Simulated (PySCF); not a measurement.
## GeHSF₃: polarizability calculation

System: GeHSF₃.
Method: HF/STO-3G, RHF (PySCF 2.14.0).

The geometry comes from this level: PBE0-D4/def2-TZVP.

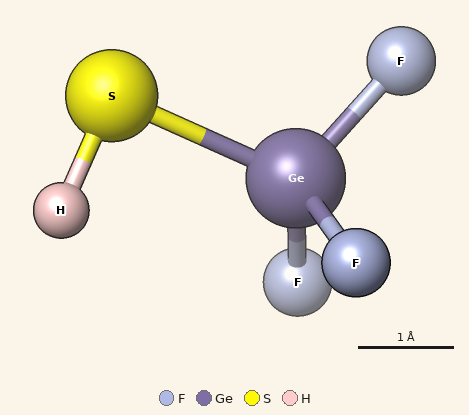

**Figure 1.** The structure (ball-and-stick view, seen at a tilt). Sticks mark near contacts. Bond lengths as drawn: F–Ge 1.71 Å, Ge–S 2.17 Å and H–S 1.35 Å.

## The input (job.py)
```python
# [F][Ge]([F])([F])[SH]
import numpy
from pyscf import gto
from pyscf.prop.polarizability import rhf

molecule = gto.M(
    atom='''
F     -1.488159    -1.991771     2.383134
Ge     0.465817    -0.738694     0.140596
F      3.483899    -1.526899     0.947698
F     -0.253223    -2.358000    -2.556988
S      0.174989     3.327430    -0.226767
H     -2.303765     3.166992    -0.775355
''',
    max_memory=1860,
    unit='bohr',
    basis='sto-3g',
    verbose=3,
)

mf = molecule.RHF()
mf.conv_tol = 1e-10
mf.kernel()
if not mf.converged:
    mf = mf.newton().run(mf.mo_coeff, mf.mo_occ)

etot = mf.e_tot
print('Final energy', etot)
pol = rhf.Polarizability(mf)
alpha = pol.polarizability()
print('isotropic polarizability %.4f bohr^3' % (numpy.trace(alpha) / 3))
alpha_w = pol.polarizability_with_freq(freq=0.0774)
beta = pol.hyper_polarizability()
```

Run as:
```bash
OMP_NUM_THREADS=1 python job.py
```

## Output
```
converged SCF energy = -2739.68857078553
Final energy -2739.688570785529
isotropic polarizability 18.1494 bohr^3
```

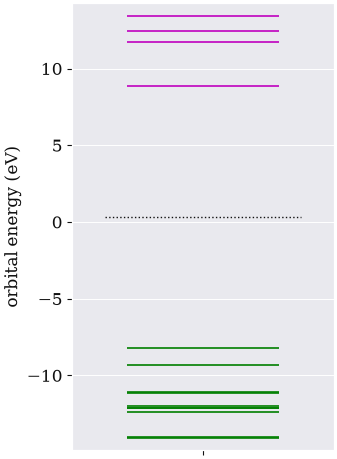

**Figure 2.** Orbital energies near the frontier; the dotted line parts filled from empty levels, and levels within 0.02 eV of each other stand side by side. Highest filled −8.24 eV, lowest empty 8.84 eV, 17.08 eV apart.

## Summary

| quantity | value |
| --- | --- |
| outcome | converged |
| total energy | −2739.688571 hartree |
| basis functions | 43 |
| HOMO | −8.24 eV |
| LUMO | 8.84 eV |
| dipole moment | 1.26 D |
| hardware | 1 thread of Arm Neoverse V2, 24 GiB of memory available, shared host |
| wall time | 2.7 s |
| peak memory | 0.12 GiB |
